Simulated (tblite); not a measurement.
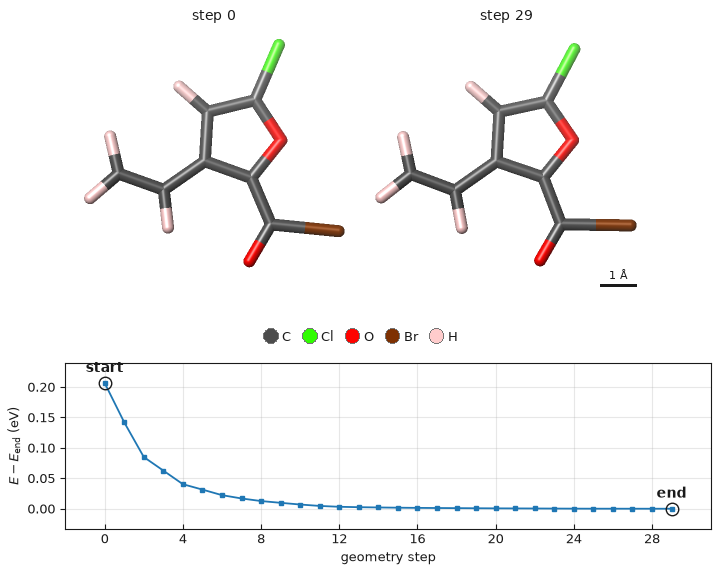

First and last geometry of a relaxation of C₇H₄BrClO₂, with the history of the run. A stick model, seen face on.

The calculation used GFN2-xTB geometry optimisation, gas phase (tblite 0.8.0). 

### What do the curves and the structures tell?

It converged. Over 29 geometry steps the energy falls by 0.206 eV. The atom that moves furthest after the best rigid fit is the Br atom (0.16 Å). Largest moves by element: Br 0.16 Å, Cl 0.15 Å, C 0.05 Å, H 0.05 Å, O 0.04 Å. Among the contacts that change: Br–C 1.926 → 1.970 Å, C–O 1.361 → 1.332 Å, C–O 1.220 → 1.191 Å, C–Cl 1.717 → 1.691 Å. Bond angles that change, for instance: C–C–Br 118.5° → 111.5°, Cl–C–O 123.5° → 117.8°, C–C–H 115.9° → 120.7°. Cost: 0.23 s on 1 thread of Arm Neoverse V2 (shared host).
